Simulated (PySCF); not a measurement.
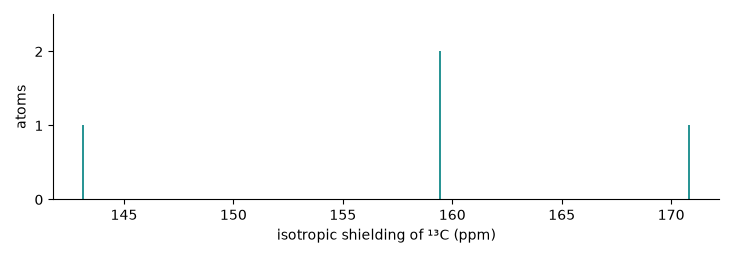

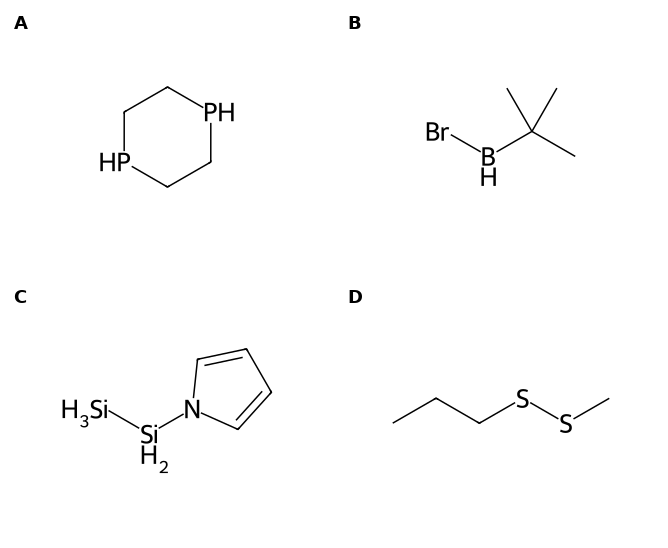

The sticks are computed shieldings of one of the molecules, for one fixed geometry (GFN2-xTB) with near-equal lines merged to their mean. Low shielding means a high chemical shift. Method: GIAO PBE0/pcSseg-1 NMR shielding, non-relativistic, gas phase (PySCF 2.14.0).

Which molecule gives this pattern?

D, `CCCSSC`. Its 4 C atoms give lines at 143.1, 159.4 (2 atoms), 170.8 ppm.

The geometry is semi-empirical. Around P, Si such bond lengths and angles can be off by a tenth of an ångström or more and by several degrees, and values that hang on the shape move with them.

Time and hardware: 4 timed runs behind this (PBE0/pcSseg-1 NMR shielding; inputs of 16 atoms) took 20 to 24 s of wall time each, on one thread (processor not recorded).
